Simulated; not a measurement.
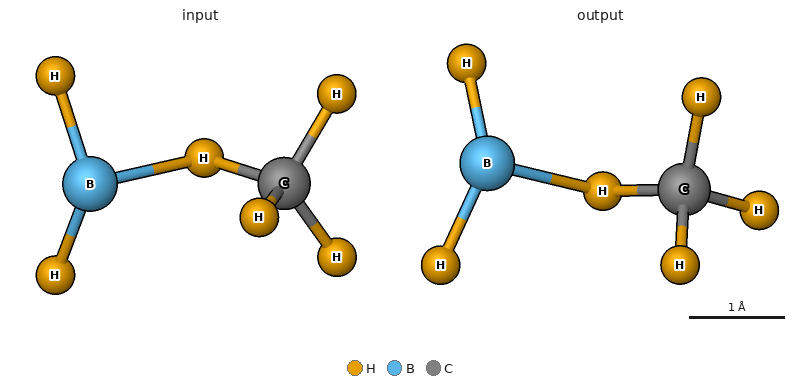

The structure of CH$_{6}$B (multiplicity 2) before (left) and after (right) a saddle-point search, at one scale.

Style: ball-and-stick. Shown at a tilt.

The reaction that was planned forms H1–C3 and breaks H1–B2 (atoms numbered from 1 in input order).

These are results of UKS PBE0-D4/def2-TZVP, not measurements.

Summarise the run.

The search converged after 30 steps with a largest force component of 0.00055 eV/Å and a curvature of −1.39 eV/Å² along the mode that it followed. The largest moves after the best rigid fit, 0.60 Å, are those of H atoms. Largest moves by element: H 0.60 Å, B 0.23 Å, C 0.06 Å. Among the contacts that change: B–H 1.457 → 1.493 Å, C–H 1.167 → 1.148 Å, C–H 1.096 → 1.084 Å, B–H 1.200 → 1.190 Å. Among the angles between lasting bonds that change: H–C–H 102.1° → 114.3°, H–C–H 102.0° → 95.4°, H–C–H 120.1° → 114.2°.

The run behind this (8 atoms in its input) took 2.4 min (wall time) on 2 threads (processor not recorded). The program was a development build.
